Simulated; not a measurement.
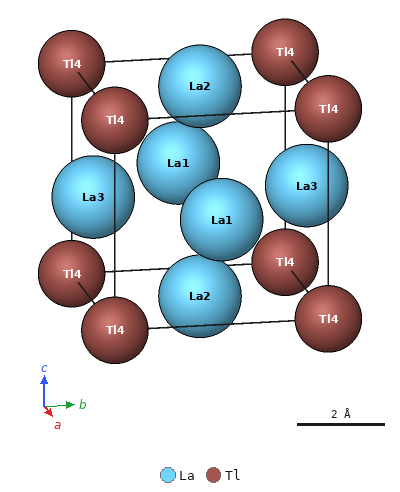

The input geometry (spheres-only view of the cell of the calculation, seen slightly off an axis; atoms are numbered from 1 in the order of the input). An atom can appear more than once, as a periodic image.

Single-point calculation, with input and output: La$_{3}$Tl

The run: single-point calculation of La$_{3}$Tl (Pm-3m, 4 atoms in the cell). Method and program: DFT, revPBE, plane waves, PAW, no spin polarisation.

The structure was built on a prototype by a generator; it need not be a known phase. Figures and captions count atoms from 1; the log counts them from 0 in places.

The input:
```yaml
crystal:
  lattice:
    - [5.0600023955, 0.0, 0.0]
    - [0.0, 5.0600023955, 0.0]
    - [0.0, 0.0, 5.0600023955]
  atoms:
    - { symbol: La, position: [0.0, 0.5, 0.5] }
    - { symbol: La, position: [0.5, 0.5, 0.0] }
    - { symbol: La, position: [0.5, 0.0, 0.5] }
    - { symbol: Tl, position: [0.0, 0.0, 0.0] }
basis:
  ecutwfc: 420
  ecutrho_ratio: 4
kpoints:
  mp_grid: { grid: [8, 8, 8] }
hamiltonian:
  xc: revpbe
scf:
  occupations: { method: gaussian, width: 0.05 }
  convergence: { dr2_threshold: 1.0e-05 }
output:
  forces: true
  stress: true
```

Run on 4 threads of Arm Neoverse V2, 24 GiB of memory available, shared host.

Launch command:
```bash
dft run input.yaml --threads 4 --pin off --max-ram 9216MiB --backend cpu --events-out ev --progress --plain --runs-dir out
```

Output:
```
Warning: scf.convergence.dr2_threshold = 1e-5 eV is looser than this run's default, which is 1.295544e-7 eV or tighter. The error in the forces grows as the threshold's square root, so leave the key out unless less accurate forces are enough
Warning: output.stress: scf.convergence.dr2_threshold = 1e-5 eV is looser than the 4e-10 eV advised for a printed stress (1e-10 eV for each atom of the cell: 4). What an SCF threshold leaves in a stress goes as its square root, and in the free energy as the threshold itself, and one threshold admits the most on a small cell: of the crystals measured, under no hybrid functional and no lock of the moments, on runs that ended without the residual-converged pass, on stresses that held no estimate of that error, the worst erred by over 100 MPa in a component at 1e-7 eV an atom and by under 5 at 1e-10. Set scf.convergence.dr2_threshold to 4e-10 eV or tighter. The threshold is an SCF's pass mark: one that does not reach it within its budget of iterations ends unconverged, or closes short of it on a stop that the run arms, and scf.convergence.dr2_threshold's page says what that costs each kind of run
Engine: dft, aarch64-unknown-linux-gnu
Pseudopotentials: kind: paw
Pseudopotential: La, paw, valence charge 11, recommended cutoff 420 eV (normal), La.paw
Pseudopotential: Tl, paw, valence charge 13, recommended cutoff 420 eV (normal), Tl.paw
Functional definition: revPBE
  parameter kappa = 1.245
  parameter beta = 0.06672455060314922
  exchange = pbe_x(kappa = kappa, mu = beta*pi^2/3)
  correlation = pbe_c(beta = beta)
Crystal: 4 atoms, lattice volume = 129.554 Å³
Basis set: ecut = 420 eV, 2517 PW (Γ), exchange–correlation on 72×72×72 points (8 copies of the dense FFT grid, shifted against one another)
Bands: 27, of which v1, the nominal top of the filled ones, is band 23 counted from 1 (22 counted from 0)
Symmetry: 48 space group operations
Space group: Pm-3m (ITA 221), of the structure as read, at distance tolerance 5.1e-5 Å
k-points: 35 of 512
Non-local potential: La, projectors of the file, l = 0: 3, l = 1: 2, l = 2: 2, l = 3: 3
Non-local potential: Tl, projectors of the file, l = 0: 2, l = 1: 2, l = 2: 2, l = 3: 1
PAW form: soft (Blöchl's): semilocal exchange-correlation on the pseudo side does not see the compensation charge
PAW frozen core: La, regenerated for the run's functional, and the local potential with it (the file was generated under x = pbe(κ = 0.804, μ = 0.2195149727645171), c = pbe(β = 0.06672455060314922))
PAW frozen core: Tl, regenerated for the run's functional, and the local potential with it (the file was generated under x = pbe(κ = 0.804, μ = 0.2195149727645171), c = pbe(β = 0.06672455060314922))
PAW one-centre angular grid: La, 590 points (default); XC on 64 Gauss nodes
PAW one-centre angular grid: Tl, 590 points (default); XC on 64 Gauss nodes
Initial density: superposition of atomic densities (neutral atoms: chi_scale 0, normalization atom), corrected by the library's trained network
Initial wavefunctions: pseudopotential atomic-orbital guess
Functional: x = revpbe(κ = 1.245, μ = 0.2195149727645171), c = pbe(β = 0.06672455060314922)
SCF iter   1: F=—  HF=-30226.568431 eV  |F-HF|=—  |Δ(HF+E_count)|=         —  Δρ=4.13e-3  dr2=5.38e-2  ethr=1.77e-3  ⟨swp⟩=5.4  Hψ=4336  notcnv=0
preconditioner: auto → Kerker (q_TF=auto, 2.296 Å⁻¹)  [metal: Δε(μ)=0.016 eV  Ē_g=11.389 eV  σ=0.050 eV  W_gap=0.18  n_scr=26 (ndim 8)  ℏωp=20.6 eV  f_vac=0.000  D(μ)=7.00/eV (n_scr^D=80)]
SCF iter   2: F=—  HF=-30226.559938 eV  |F-HF|=—  |Δ(HF+E_count)|=   8.49e-3  Δρ=2.66e-3  dr2=2.43e-2  ethr=1.17e-4  ⟨swp⟩=1.3  Hψ=1242  notcnv=0
SCF iter   3: F=—  HF=-30226.554844 eV  |F-HF|=—  |Δ(HF+E_count)|=   5.09e-3  Δρ=5.37e-4  dr2=4.09e-4  ethr=5.29e-5  ⟨swp⟩=2.4  Hψ=1433  notcnv=0
SCF iter   4: F=—  HF=-30226.554918 eV  |F-HF|=—  |Δ(HF+E_count)|=   7.40e-5  Δρ=1.41e-4  dr2=3.48e-5  ethr=8.88e-7  ⟨swp⟩=2.0  Hψ=1481  notcnv=0
iter 5 did not close the SCF: its close was put off for the readings that it lacked (scf_convergence_deferred on its scf_iter line)
SCF iter   5: F=-30226.554921 eV  HF=-30226.554922 eV  |F-HF|=4.74e-7  |Δ(HF+E_count)|=   4.14e-6  Δρ=3.40e-5  dr2=1.82e-6  ethr=7.57e-8  ⟨swp⟩=2.7  Hψ=1770  notcnv=0  defer=2
SCF iter   6: F=-30226.554922 eV  HF=-30226.554922 eV  |F-HF|=4.67e-9  |Δ(HF+E_count)|=   2.43e-7  Δρ=6.12e-6  dr2=4.50e-8  ethr=3.95e-9  ⟨swp⟩=2.3  Hψ=3431  notcnv=0
SCF 1 converged in 6 iterations: F = -30226.554922 eV  dr2 = 4.50e-8
  greatest PAW one-centre occupation: 0.972 electrons in one spin orbital (limit 2), on the La atom at site 2 (counted from 0), in its partial waves of l = 0
```

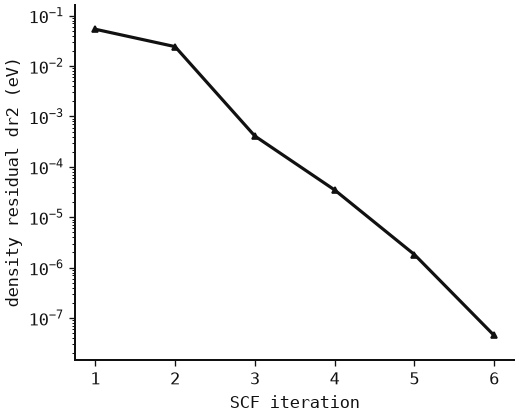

Convergence of the self-consistent field: density residual dr2 against the SCF iteration. The residual falls at every step.

```
SCF converged after 6 iterations
Free energy (F): -30226.554922 eV
Harris-Foulkes:  -30226.554922 eV  (|F-HF|=4.67e-9)
Internal energy: -30226.546509 eV  (E = F + TS)
E sigma→0 (E₀):  -30226.550716 eV
Entropy (-TS):   -0.008413 eV (-2.103 meV/atom)
Fermi energy:    11.947996 eV
--- Per-component energies (eV) ---
  E_band       = -74.749047
  E_kinetic    = 917.746230
  E_local      = -1832.663075  (includes V_loc(G=0)·N_el)
  E_nonlocal   = 598.535684
  E_hartree    = 645.642800
  E_xc         = -650.400857
  E_vxc        = -586.301202  (∫ρ·V_xc dr)
  E_paw        = -26444.668726  (= ΣΔE_a)
  E_vpaw       = -463.351797  (= ΣTr[D̂ρ^β])
  E_aug_tail   = 0.000033  (compensation charges beyond the density's cutoff)
  E_ewald      = -3460.689014
  E_core_change = -0.049584  (= ΣΔE_core)
  E_smearing   = -0.008413  (= −TS)
  E_closure    = 0.000000  (closes the sum)
  Σ components = -30226.554922   (vs F -30226.554922, Δ=0.00e0)
--- Forces (eV/Å), atoms counted from 1 ---
  atom   1  La     0.00000000    -0.00000000    -0.00000000
  atom   2  La     0.00000000     0.00000000    -0.00000000
  atom   3  La     0.00000000    -0.00000000     0.00000000
  atom   4  Tl    -0.00000000     0.00000000    -0.00000000
  max |Σ_I F_I| component: 1.80e-29 eV/Å
--- Stress (GPa, compression-positive) ---
        1.628164       0.000000       0.000000
        0.000000       1.628164       0.000000
        0.000000       0.000000       1.628164
  P = ⅓ Tr σ = 1.6282 GPa (16.282 kbar)
```

Key numbers:

| quantity | value |
| --- | --- |
| outcome | converged |
| space group (tolerance 0.01 Å) | Pm-3m (221) |
| electrons treated | 46 |
| free energy | −30226.5549 eV |
| Fermi energy | 11.948 eV |
| pressure | 1.63 GPa |
| largest force (length of the vector) | under 0.001 eV/Å |
| wall time | 1.8 s (CPU time 6.6 s) |
| peak memory | 0.48 GiB |

Settings chosen away from the usual ones: hamiltonian.xc = "revpbe", scf.convergence.dr2_threshold = 1e-05. These settings are looser than, or depart from, a standard set-up, so the numbers are not reference values for this system. Warnings of the run: the SCF threshold is loose for the printed forces; the SCF threshold is looser than advised for the printed stress. Spin–orbit coupling is left out, which matters for Tl.
